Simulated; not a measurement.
# C3H10Si (SMILES C[SiH](C)C): levels of theory compared

Wanted: a comparison of 4 runs (CAM-B3LYP/cc-pVDZ, PBE/cc-pVDZ, PBE0/cc-pVDZ, r2SCAN/cc-pVDZ) of C3H10Si. 

The results are computed with an electronic-structure code.

46 further runs of the same task are left out: 1 that didn't finish, 45 set aside as unsound or not needed.

## Step 1: Starting point

The species is C3H10Si (14 atoms), meant as a singlet with charge 0. As SMILES, `C[SiH](C)C`. One bond was lengthened or shortened from a relaxed shape.

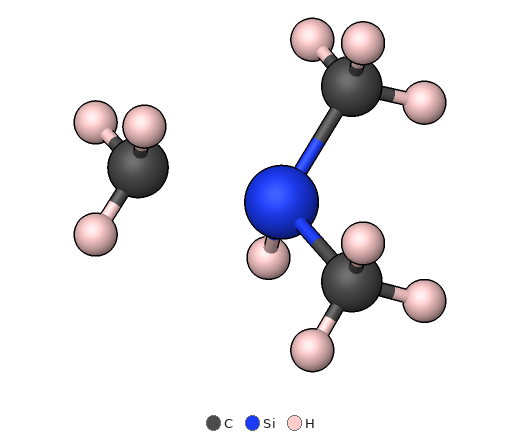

The structure, seen from a chosen angle (carbon dark grey, silicon blue, hydrogen pink).

## Step 2: A single-point energy at CAM-B3LYP/cc-pVDZ (run 1)

The input, input.yaml:

```yaml
basis:
  gaussian:
    orbitals: cc-pVDZ
crystal:
  periodic: [false, false, false]
  atoms:
    - symbol: C
      position_ang: [-1.049487, 1.247157, -1.246466]
    - symbol: Si
      position_ang: [-0.338800, -0.014600, 0.348900]
    - symbol: C
      position_ang: [1.239400, 0.684100, 1.077800]
    - symbol: C
      position_ang: [-0.051300, -1.756700, -0.277600]
    - symbol: H
      position_ang: [-1.980787, 0.861757, -1.668966]
    - symbol: H
      position_ang: [-1.238587, 2.263257, -0.891166]
    - symbol: H
      position_ang: [-0.314287, 1.305857, -2.053966]
    - symbol: H
      position_ang: [-1.379500, -0.059300, 1.420400]
    - symbol: H
      position_ang: [2.029000, 0.733500, 0.322800]
    - symbol: H
      position_ang: [1.601800, 0.063500, 1.901200]
    - symbol: H
      position_ang: [1.081800, 1.694100, 1.464300]
    - symbol: H
      position_ang: [-0.968800, -2.184000, -0.689800]
    - symbol: H
      position_ang: [0.706900, -1.767300, -1.065700]
    - symbol: H
      position_ang: [0.291900, -2.413100, 0.526000]
hamiltonian:
  xc: {name: CAM-B3LYP}
accuracy: high
output: {orbitals: {seedname: orbitals}}
```

On the command line:

```sh
$ dft run input.yaml --threads 1 --pin off --max-ram 3480MiB --events-out events.jsonl --progress --plain --runs-dir runs
```

Log:

```text
Warning: RAYON_NUM_THREADS=1 ignored (pool sized by the plan → 1); use --threads N
Functional definition: CAM-B3LYP
  name "CAM-B3LYP"
  parameter alpha = 0.19
  parameter beta = 0.46
  parameter omega = 0.33/bohr
  parameter ac = 0.81
  exchange = (1 - alpha - beta)*b88_x + beta*b88_x_sr(omega) + alpha*exact_x + beta*exact_x_lr(omega)
  correlation = (1 - ac)*vwn5_c + ac*lyp_c
2695 factors; integrals over basis functions are off by at most 4.0e-9 eV
562 factors; integrals over basis functions are off by at most 1.5e-9 eV
mean field evaluation 1: about -11142.4467 eV, gradient 5.6e1 eV
mean field evaluation 2: about -11144.0686 eV, gradient 4.8e1 eV
mean field evaluation 4: about -11149.8712 eV, gradient 9.4e-1 eV
mean field evaluation 8: about -11150.0496 eV, gradient 7.4e-2 eV
mean field evaluation 16: about -11150.0496 eV, gradient 1.9e-6 eV
mean field -11150.04962648 eV, -409.7567659979 hartree, gradient 7.9e-8 eV, S^2 0.000000; 0 other end points of the search recorded, 0 dependent functions left out
reference -11150.04965015 eV, -409.7567668681 hartree; 21, 21 occupied and 89, 89 virtual orbitals, 2695 factors
Total energy: -11150.04965015 eV, -409.7567668681 hartree
```

Wall time 14 s (1 thread of Arm Neoverse V1, shared host); peak memory 0.51 GiB.

## Step 3: The energy at PBE/cc-pVDZ (run 2)

The input, run.yaml:

```yaml
crystal:
  periodic: [false, false, false]
  atoms:
    - symbol: C
      position_ang: [-1.049487, 1.247157, -1.246466]
    - symbol: Si
      position_ang: [-0.338800, -0.014600, 0.348900]
    - symbol: C
      position_ang: [1.239400, 0.684100, 1.077800]
    - symbol: C
      position_ang: [-0.051300, -1.756700, -0.277600]
    - symbol: H
      position_ang: [-1.980787, 0.861757, -1.668966]
    - symbol: H
      position_ang: [-1.238587, 2.263257, -0.891166]
    - symbol: H
      position_ang: [-0.314287, 1.305857, -2.053966]
    - symbol: H
      position_ang: [-1.379500, -0.059300, 1.420400]
    - symbol: H
      position_ang: [2.029000, 0.733500, 0.322800]
    - symbol: H
      position_ang: [1.601800, 0.063500, 1.901200]
    - symbol: H
      position_ang: [1.081800, 1.694100, 1.464300]
    - symbol: H
      position_ang: [-0.968800, -2.184000, -0.689800]
    - symbol: H
      position_ang: [0.706900, -1.767300, -1.065700]
    - symbol: H
      position_ang: [0.291900, -2.413100, 0.526000]
basis:
  gaussian:
    orbitals: cc-pVDZ
magnetization:
  spin_polarized: false
  initial_magnetization: 0
hamiltonian:
  xc: {name: PBE}
accuracy: high
output: {orbitals: {seedname: orbitals}}
```

On the command line:

```sh
$ dft run run.yaml --threads 1 --pin off --max-ram 3480MiB --events-out events.jsonl --progress --plain --runs-dir runs
```

Log:

```text
Warning: RAYON_NUM_THREADS=1 ignored (pool sized by the plan → 1); use --threads N
Functional definition: PBE
  name "PBE"
  parameter kappa = 0.804
  parameter beta = 0.06672455060314922
  exchange = pbe_x(kappa = kappa, mu = beta*pi^2/3)
  correlation = pbe_c(beta = beta)
2695 factors; integrals over basis functions are off by at most 4.0e-9 eV
mean field evaluation 1: about -11125.7924 eV, gradient 8.4e1 eV
mean field evaluation 2: about -11104.3747 eV, gradient 1.1e2 eV
mean field evaluation 4: about -11142.9402 eV, gradient 5.8e0 eV
mean field evaluation 8: about -11143.0281 eV, gradient 2.9e-1 eV
mean field evaluation 16: about -11143.0284 eV, gradient 8.8e-6 eV
mean field -11143.02836377 eV, -409.4987393528 hartree, gradient 4.9e-9 eV, S^2 0.000000; 0 other end points of the search recorded, 0 dependent functions left out
reference -11143.02836777 eV, -409.4987394996 hartree; 21, 21 occupied and 89, 89 virtual orbitals, 2695 factors
Total energy: -11143.02836777 eV, -409.4987394996 hartree
```

It took 11 s on 1 thread of Arm Neoverse V1, shared host; peak memory 0.36 GiB.

## Step 4: The energy at PBE0/cc-pVDZ (run 3)

The input, molecule.yaml:

```yaml
crystal:
  periodic: [false, false, false]
  atoms:
    - {symbol: C, position_ang: [-1.049487, 1.247157, -1.246466]}
    - {symbol: Si, position_ang: [-0.338800, -0.014600, 0.348900]}
    - {symbol: C, position_ang: [1.239400, 0.684100, 1.077800]}
    - {symbol: C, position_ang: [-0.051300, -1.756700, -0.277600]}
    - {symbol: H, position_ang: [-1.980787, 0.861757, -1.668966]}
    - {symbol: H, position_ang: [-1.238587, 2.263257, -0.891166]}
    - {symbol: H, position_ang: [-0.314287, 1.305857, -2.053966]}
    - {symbol: H, position_ang: [-1.379500, -0.059300, 1.420400]}
    - {symbol: H, position_ang: [2.029000, 0.733500, 0.322800]}
    - {symbol: H, position_ang: [1.601800, 0.063500, 1.901200]}
    - {symbol: H, position_ang: [1.081800, 1.694100, 1.464300]}
    - {symbol: H, position_ang: [-0.968800, -2.184000, -0.689800]}
    - {symbol: H, position_ang: [0.706900, -1.767300, -1.065700]}
    - {symbol: H, position_ang: [0.291900, -2.413100, 0.526000]}
basis:
  gaussian:
    orbitals: cc-pVDZ
hamiltonian:
  xc: {name: PBE0}
accuracy: high
output: {orbitals: {seedname: orbitals}}
```

On the command line:

```sh
$ dft run molecule.yaml --threads 1 --pin off --max-ram 3480MiB --events-out events.jsonl --progress --plain --runs-dir runs
```

Log:

```text
Warning: RAYON_NUM_THREADS=1 ignored (pool sized by the plan → 1); use --threads N
Functional definition: PBE0
  name "PBE0"
  parameter a = 0.25
[... 2 set-up lines as earlier in the session ...]
  exchange = (1 - a)*pbe_x(kappa = kappa, mu = beta*pi^2/3) + a*exact_x
[... 1 set-up line as earlier in the session ...]
2695 factors; integrals over basis functions are off by at most 4.0e-9 eV
mean field evaluation 1: about -11134.5871 eV, gradient 6.4e1 eV
mean field evaluation 2: about -11132.2592 eV, gradient 6.7e1 eV
mean field evaluation 4: about -11144.5360 eV, gradient 1.7e0 eV
mean field evaluation 8: about -11144.7775 eV, gradient 1.1e-1 eV
mean field evaluation 16: about -11144.7776 eV, gradient 7.6e-6 eV
mean field -11144.77758523 eV, -409.5630220558 hartree, gradient 4.7e-8 eV, S^2 0.000000; 0 other end points of the search recorded, 0 dependent functions left out
reference -11144.77758811 eV, -409.5630221615 hartree; 21, 21 occupied and 89, 89 virtual orbitals, 2695 factors
Total energy: -11144.77758811 eV, -409.5630221615 hartree
```

Wall time 13 s (1 thread of Arm Neoverse V1, shared host); peak memory 0.44 GiB.

## Step 5: A single-point energy at r2SCAN/cc-pVDZ (run 4)

Changes to molecule.yaml since step 4:

```diff
@@ -20,5 +20,5 @@
     orbitals: cc-pVDZ
+accuracy: high
 hamiltonian:
-  xc: {name: PBE0}
-accuracy: high
+  xc: r2scan
 output: {orbitals: {seedname: orbitals}}
```

On the command line:

```sh
$ dft run molecule.yaml --threads 1 --pin off --max-ram 3480MiB --events-out events.jsonl --progress --plain --runs-dir runs
```

Log:

```text
Warning: RAYON_NUM_THREADS=1 ignored (pool sized by the plan → 1); use --threads N
Functional definition: r2SCAN
  name "r2SCAN"
  parameter k0 = 0.174
  parameter k1 = 0.065
  parameter a1 = 4.9479
  exchange = r2scan_x(k0 = k0, k1 = k1, a1 = a1)
  correlation = r2scan_c
2695 factors; integrals over basis functions are off by at most 4.0e-9 eV
mean field evaluation 1: about -11135.6029 eV, gradient 7.5e1 eV
mean field evaluation 2: about -11126.1036 eV, gradient 9.0e1 eV
mean field evaluation 4: about -11149.3191 eV, gradient 3.5e0 eV
mean field evaluation 8: about -11149.3490 eV, gradient 3.7e-2 eV
mean field evaluation 16: about -11149.3490 eV, gradient 3.0e-6 eV
mean field -11149.34896492 eV, -409.7310171608 hartree, gradient 9.1e-8 eV, S^2 0.000000; 0 other end points of the search recorded, 0 dependent functions left out
reference -11149.34896581 eV, -409.7310171934 hartree; 21, 21 occupied and 89, 89 virtual orbitals, 2695 factors
Total energy: -11149.34896581 eV, -409.7310171934 hartree
```

It took 19 s on 1 thread of Arm Neoverse V1, shared host; peak memory 0.42 GiB.

## Step 6: The series

```csv
run,level,energy (Eh),HOMO energy (eV),LUMO energy (eV),HOMO–LUMO gap (eV),wall time
1,CAM-B3LYP/cc-pVDZ,-409.756767,-9.15,2.59,11.74,14 s
2,PBE/cc-pVDZ,-409.498739,-6.59,0.80,7.40,11 s
3,PBE0/cc-pVDZ,-409.563022,-7.83,1.69,9.52,13 s
4,r2SCAN/cc-pVDZ,-409.731017,-6.89,1.21,8.09,19 s
```

## Step 7: What came out

| quantity | value |
| --- | --- |
| run 4: total energy | -409.73102 Eh |
| run 4: HOMO energy | -6.89 eV |
| run 4: LUMO energy | 1.21 eV |
| run 4: HOMO–LUMO gap | 8.09 eV |

The HOMO–LUMO gap runs from 7.40 eV (PBE/cc-pVDZ) to 11.74 eV (CAM-B3LYP/cc-pVDZ). Totals of different functionals can't be ranked against each other. All runs together took 57 s, the longest 19 s.
